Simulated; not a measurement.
# In₂S₂ 5 layers: electron bands

In₂S₂ 5 layers; a = 3.881 Å in the plane. The plot shows bands calculated with the PBE functional (a plane-wave cutoff of 420 eV and 12 × 12 × 1 k-points). Zero is the top of the valence band.

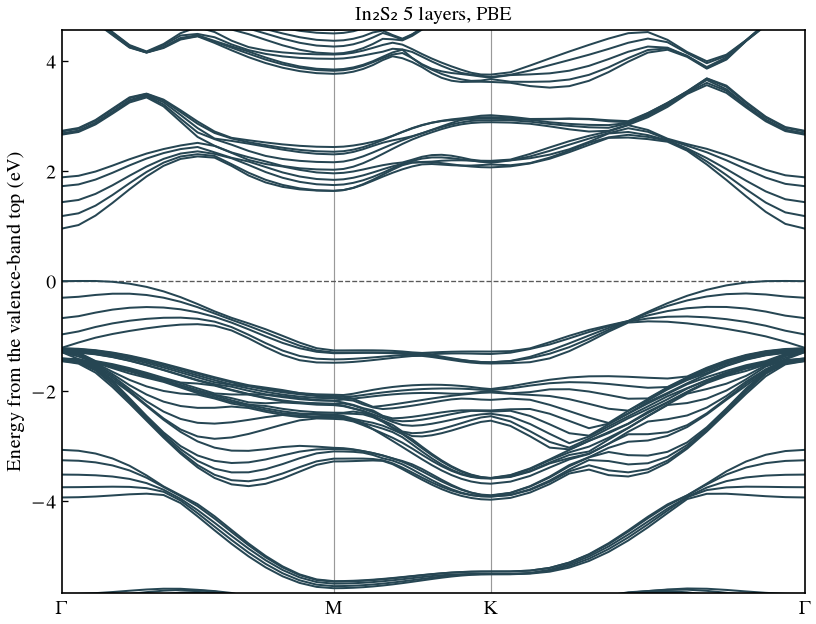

## Questions

1. Where on the path is the highest filled state?
2. Where does the lowest empty state lie?
3. Is the gap on this path direct, and how large is it?

## Answers

1. Between Γ and K (about 6 % of the way from Γ).
2. At Γ.
3. It is indirect, but only by 3 meV: 0.95 eV.

PBE as a rule gives too small a gap, so the measured one is probably larger. Spin–orbit coupling is left out.

The run (SCF, bands and DOS, PBE-D3(BJ), InS, 20 atoms, k-mesh 12×12×1, cutoff 420 eV) took 5.4 min on 4 threads of Arm Neoverse N1, shared host.
